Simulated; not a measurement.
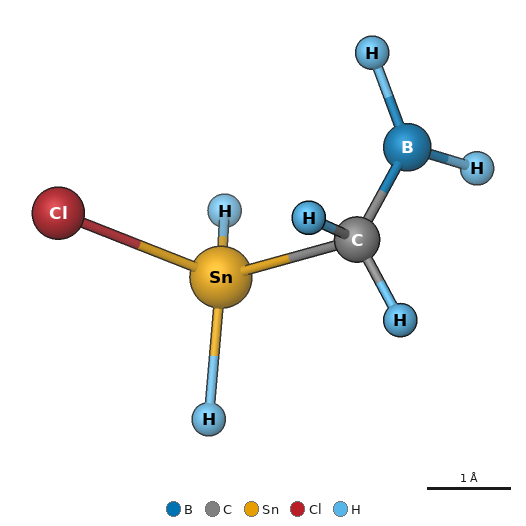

Atoms fade into the background with distance from the viewer. Computed geometry: PBE-D4/def2-SVP optimisation. No frequency run is at hand to confirm it as a minimum. Masses are those of the most abundant isotopes; constants are for the rigid equilibrium geometry.

What kind of rotor is it, and what are its rotational constants in GHz?

Answer. An asymmetric top (C1): A = 4.82, B = 1.92, C = 1.55 GHz. Ray's parameter κ is −0.78, nearer the prolate limit.

Cost: the calculation behind this (10 atoms in its input) took 27 s on 4 threads of Arm Neoverse V1. The host was shared, and the program was a development build.
